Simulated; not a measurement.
# Band structure of WTeSe

A single layer of WTeSe with a hexagonal cell, 3.5 Å from its lowest to its highest nuclei; a = 3.396 Å in the plane. These bands were computed with PBE (a plane-wave cutoff of 420 eV and 6 × 6 × 1 k-points). Dots are the computed points. Zero is the top of the valence band.

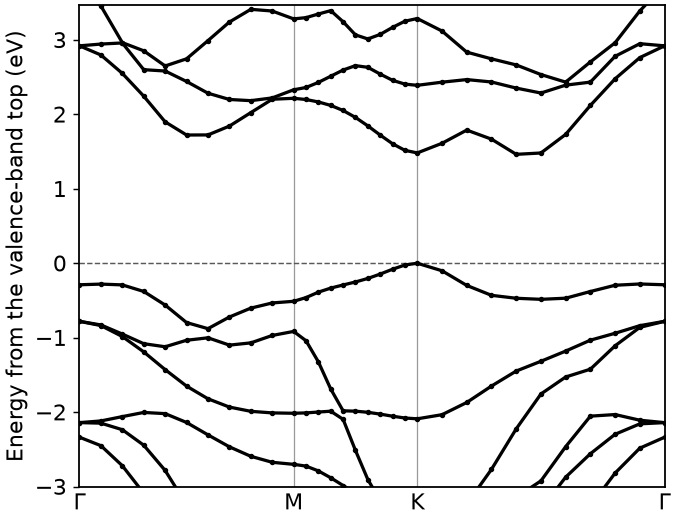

## Questions

1. Where on the path is the highest filled state?
2. Where is the bottom of the conduction band?
3. Is the gap on this path direct, and how large is it?

## Answers

1. At K.
2. Between K and Γ (about 40 % of the way from K).
3. Indirect, 1.46 eV; the smallest vertical gap is 1.48 eV.

PBE as a rule gives too small a gap, so the measured one is probably larger. Spin–orbit coupling is left out.

The run (SCF and bands, PBE, TeWSe, 3 atoms, k-mesh 6×6×1, cutoff 420 eV) took 3.7 s on 4 threads of AMD EPYC 7R43 (Zen 3), shared host.
